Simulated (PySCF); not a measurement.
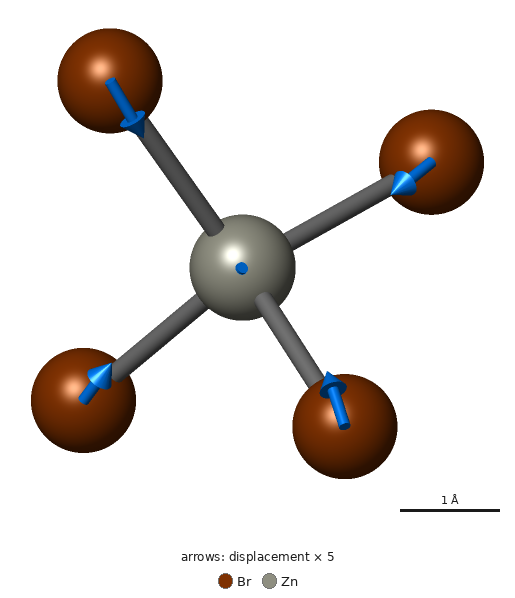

A relaxation of ZnBr4 (charge −2). The starting structure is drawn; blue arrows show the displacements, 5 times their true length. The two geometries are superimposed by the best rigid fit.

A ball-and-stick model, seen face on.

The start comes from GFN2-xTB.

Computed with PySCF, PBE0-D3(BJ)/def2-SVP geometry optimisation, gas phase. 

Question: What did the optimiser do to the structure, and how much energy did it gain?

Answer: After 20 geometry steps the energy has fallen by 0.183 eV. The largest move after the best rigid fit is that of a Br atom, 0.14 Å. Largest moves by element: Br 0.14 Å, Zn 0.02 Å. Some distances before and after: Br–Zn 2.611 → 2.476 Å.

Limits of the set-up: the basis has no diffuse functions, which an anion needs.

The PBE0-D3(BJ)/def2-SVP geometry optimisation behind this (5 atoms in its input) took 4.8 min of wall time on one thread (processor not recorded).
